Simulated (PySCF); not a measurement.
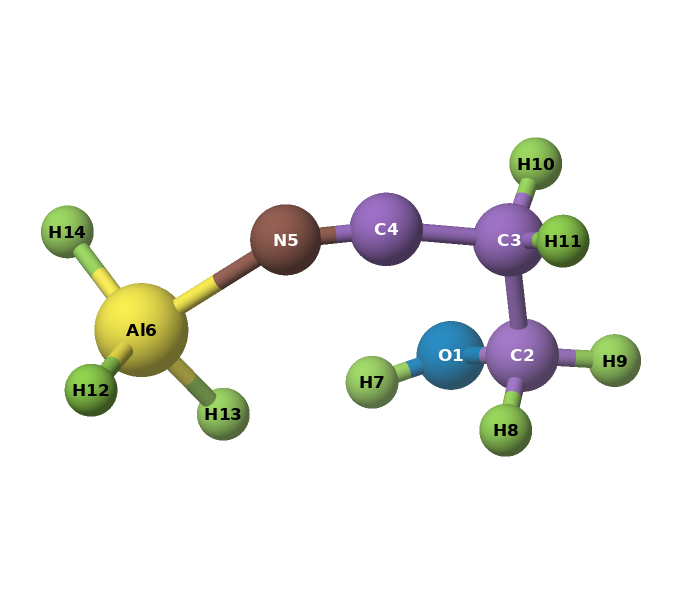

Computed geometry: PBE0-D3(BJ)/def2-SVP optimisation. No frequency run is at hand to confirm it as a minimum.

List the bonds and their lengths.

```
   bond  length (Å)
  O1–C2       1.381
  O1–H7       0.976
  C2–C3       1.554
  C2–H8       1.106
  C2–H9       1.102
  C3–C4       1.445
 C3–H10       1.101
 C3–H11       1.101
  C4–N5       1.154
 N5–Al6       2.045
Al6–H12       1.595
Al6–H13       1.631
Al6–H14       1.595
```

The PBE0-D3(BJ)/def2-SVP geometry optimisation behind this (14 atoms in its input) took 63 s of wall time on one thread (processor not recorded).
